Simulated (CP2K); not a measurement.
# BSiNH2ClOF (SMILES N[Si]1(Cl)OB1F) at PM3

Aim: the energy difference between two shapes of BSiNH2ClOF at PM3, from 2 runs. 

Program for the calculation: CP2K 2026.2.

3 further runs of the same task are left out: 1 that didn't finish, 2 set aside as unsound or not needed.

### 1 The system as given

BSiNH2ClOF has 8 atoms, charge 0, and is taken as a singlet. SMILES: `N[Si]1(Cl)OB1F`. Geometry: a rough force-field guess. This is one conformer, not always the lowest.

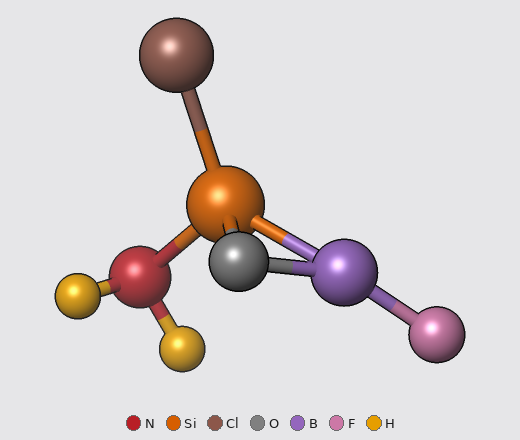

Viewed from a chosen angle; nitrogen red, silicon orange, chlorine brown, oxygen grey, boron purple, fluorine pink, hydrogen amber.

### 2 The energy at PM3

job.inp

```
&GLOBAL
  PROJECT_NAME job
  RUN_TYPE ENERGY
  PRINT_LEVEL MEDIUM
&END
&FORCE_EVAL
  METHOD QUICKSTEP
  &DFT
    # Quickstep
    &QS
      METHOD PM3
      EPS_DEFAULT 1.0E-10
      &SE
        &COULOMB
          CUTOFF [angstrom] 50
          RC_RANGE [angstrom] 0
        &END
        &EXCHANGE
          CUTOFF [angstrom] 50
          RC_RANGE [angstrom] 0
        &END
      &END
    &END
    # isolated system
    &POISSON
      PERIODIC NONE
      POISSON_SOLVER ANALYTIC
    &END
    # self-consistent field
    &SCF
      SCF_GUESS ATOMIC
      EPS_SCF 1.0E-07
      MAX_SCF 100
      ADDED_MOS 8
      &DIAGONALIZATION
        ALGORITHM STANDARD
      &END
      &MIXING
        METHOD DIRECT_P_MIXING
        ALPHA 0.4
      &END
    &END
    # extra output
    &PRINT
      &MOMENTS
        PERIODIC F
        REFERENCE COM
        MAX_MOMENT 1
      &END
      &MO ON
        ENERGIES T
        OCCUPATION_NUMBERS T
        NDIGITS 6
        &EACH
          QS_SCF 0
        &END
        ADD_LAST NUMERIC
      &END
      &HIRSHFELD OFF
      &END
    &END
  &END
  # atoms, cell and kinds
  &SUBSYS
    # box in angstrom
    &CELL
      ABC 16.1 16.8 14
      PERIODIC NONE
    &END
    &COORD
      UNIT bohr
      N     -1.1754096    -2.6834111     0.9758546
      Si     1.0268772    -0.1337926     0.7534338
      Cl     4.6908672    -1.1028442     1.6595575
      O      1.1672838     1.0264992    -2.2043655
      B      0.0769119     3.1707715    -0.8112594
      F     -1.7992082     5.1848416    -0.5359263
      H     -2.9757517    -1.7697285     0.6149169
      H     -0.8377156    -3.8000503    -0.5576582
    &END
    &TOPOLOGY
      &CENTER_COORDINATES
      &END
    &END
  &END
&END
```

Launch:

```bash
$ OMP_NUM_THREADS=1 cp2k.psmp -i job.inp > job.out 2>&1
```

Log:

```text
CP2K| version string:                                       CP2K version 2026.2
[...]
 GLOBAL| Method name                                                        CP2K
[...]
 GLOBAL| Run type                                                         ENERGY
[...]
                             - Atoms:                                          8
[...]
                             - Spherical basis functions:                     26
[...]
 Number of electrons:                                                         34
[...]
     1 P_Mix/Diag. 0.40E+00    0.0     0.75367620       -45.2309077022 -4.52E+01
[...]
    50 DIIS/Diag.  0.80E-07    0.0     0.00000010       -50.6246333679 -1.14E-13
  *** SCF run converged in    50 steps ***
  Core-core repulsion energy [eV]:                           2250.68424653362126
  Core Hamiltonian energy [eV]:                             -2257.13783773787736
  Two-electron integral energy [eV]:                        -2742.22547993410217
  Electronic energy [eV]:                                   -3628.25057770492867
  Total energy [eV]:                                        -1377.56633117130764
  Atomic reference energy [eV]:                              1370.37538314237008
  Heat of formation [kcal/mol]:                              -165.82721411647395
[...]
 SE_DIPOLE| Moment [Debye]          0.92244008       1.12658425      -0.55781736
 SE_DIPOLE| Derivative [a.u.]       0.00000000       0.00000000       0.00000000
 ENERGY| Total FORCE_EVAL ( QS ) energy [hartree]            -50.624633367898248
[...]
```

Wall time 0.55 s (1 thread of Arm Neoverse N1, shared host); peak memory 0.14 GiB.

### 3 The distorted shape

calc.inp

```
&global
  project calc
  run_type ENERGY
  print_level MEDIUM
&end

&force_eval
  method Quickstep
  &dft
    &qs
      method PM3
      eps_default 1.0E-10
      &se
        &coulomb
          cutoff [angstrom] 50
          rc_range [angstrom] 0
        &end
        &exchange
          cutoff [angstrom] 50
          rc_range [angstrom] 0
        &end
      &end
    &end
    &poisson
      periodic NONE
      poisson_solver ANALYTIC
    &end
    &scf
      scf_guess ATOMIC
      eps_scf 1.0E-07
      max_scf 100
      added_mos 8
      &diagonalization
        algorithm STANDARD
      &end
      &mixing
        method DIRECT_P_MIXING
        alpha 0.4
      &end
    &end
    &print
      &moments
        periodic F
        reference COM
        max_moment 1
      &end
      &mo ON
        energies T
        occupation_numbers T
        ndigits 6
        &each
          qs_scf 0
        &end
        add_last NUMERIC
      &end
      &hirshfeld OFF
      &end
    &end
  &end
  &subsys
    &cell
      abc 16.1 16.8 14.2
      periodic NONE
    &end
    &coord
      UNIT bohr
      N     -1.1754096    -2.6834111     0.9758546
      Si     1.0268772    -0.1337926     0.7534338
      Cl     4.6908672    -1.1028442     1.6595575
      O      1.3853299     0.5977015    -2.4829489
      B      0.0769119     3.1707715    -0.8112594
      F     -1.7992082     5.1848416    -0.5359263
      H     -2.9757517    -1.7697285     0.6149169
      H     -0.8377156    -3.8000503    -0.5576582
    &end
    &topology
      &center_coordinates
      &end
    &end
  &end
&end
```

Launch:

```bash
$ OMP_NUM_THREADS=1 cp2k.psmp calc.inp > calc.out
```

Log:

```text
CP2K| version string:                                       CP2K version 2026.2
[...]
 GLOBAL| Method name                                                        CP2K
[...]
 GLOBAL| Run type                                                         ENERGY
[...]
                             - Atoms:                                          8
[...]
                             - Spherical basis functions:                     26
[...]
 Number of electrons:                                                         34
[...]
     1 P_Mix/Diag. 0.40E+00    0.0     0.75300168       -45.3707487840 -4.54E+01
[...]
    50 DIIS/Diag.  0.53E-07    0.0     0.00000010       -50.5791316470  7.11E-15
  *** SCF run converged in    50 steps ***
  Core-core repulsion energy [eV]:                           2216.93047892915547
  Core Hamiltonian energy [eV]:                             -2252.25864193124789
  Two-electron integral energy [eV]:                        -2682.00000674929015
  Electronic energy [eV]:                                   -3593.25864530589297
  Total energy [eV]:                                        -1376.32816637673773
  Atomic reference energy [eV]:                              1370.37538314237008
  Heat of formation [kcal/mol]:                              -137.27445338529228
[...]
 SE_DIPOLE| Moment [Debye]          1.16806995       0.75373945      -1.41080096
 SE_DIPOLE| Derivative [a.u.]       0.00000000       0.00000000       0.00000000
 ENERGY| Total FORCE_EVAL ( QS ) energy [hartree]            -50.579131646960541
[...]
```

Wall time 0.57 s (1 thread of Arm Neoverse N1, shared host); peak memory 0.14 GiB.

### 4 Outcome

Level: PM3.

| quantity | value |
| --- | --- |
| first shape: total energy | -50.62463 Eh |
| first shape: dipole moment | 1.56 D |
| first shape: HOMO energy | -9.16 eV |
| first shape: LUMO energy | -1.98 eV |
| first shape: HOMO–LUMO gap | 7.18 eV |
| first shape: heat of formation | -165.8 kcal/mol |
| distorted shape: total energy | -50.57913 Eh |
| distorted shape: dipole moment | 1.98 D |
| distorted shape: HOMO energy | -9.76 eV |
| distorted shape: LUMO energy | -2.19 eV |
| distorted shape: HOMO–LUMO gap | 7.57 eV |
| distorted shape: heat of formation | -137.3 kcal/mol |
| energy change with the atoms displaced | 1.238 eV |

In words: With the atoms displaced the energy rises by 1.24 eV (29 kcal/mol). The first shape isn't relaxed at this level, so the change isn't measured from a minimum.
